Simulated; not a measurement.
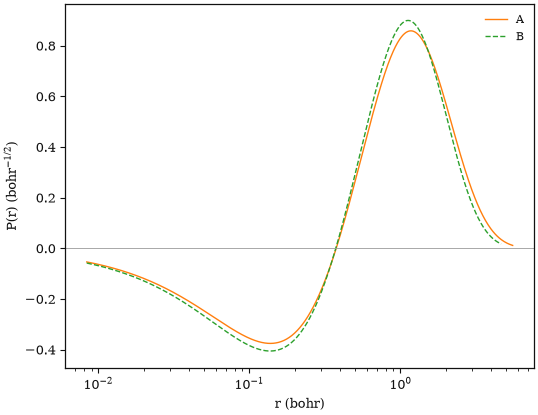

Two charge states of carbon were computed: C²⁺ in [He] 2s2; C⁺ in [He] 2s2 2p1 (open shells shared over both j by 2j + 1). Level of theory: Dirac Kohn-Sham, PBE, spin-unpolarised, spherical densities, point nucleus. Computed with the in-house radial solver. The speed of light is set to 411.108 atomic units.

The plot shows P(r) = r R(r) of the 2s orbital in both runs (large components where relativistic).

Assign A and B.

A is C⁺ in [He] 2s2 2p1 (open shells shared over both j by 2j + 1) (⟨r⟩ = 1.46 bohr, eigenvalue −25.7 eV); B is C²⁺ in [He] 2s2 (⟨r⟩ = 1.36 bohr, eigenvalue −40.4 eV). Fewer electrons screen less, so the orbital shrinks.

Of two timed runs behind this, the shorter needed 0.02 s of wall time and the longer 0.04 s, on one thread (processor not recorded).
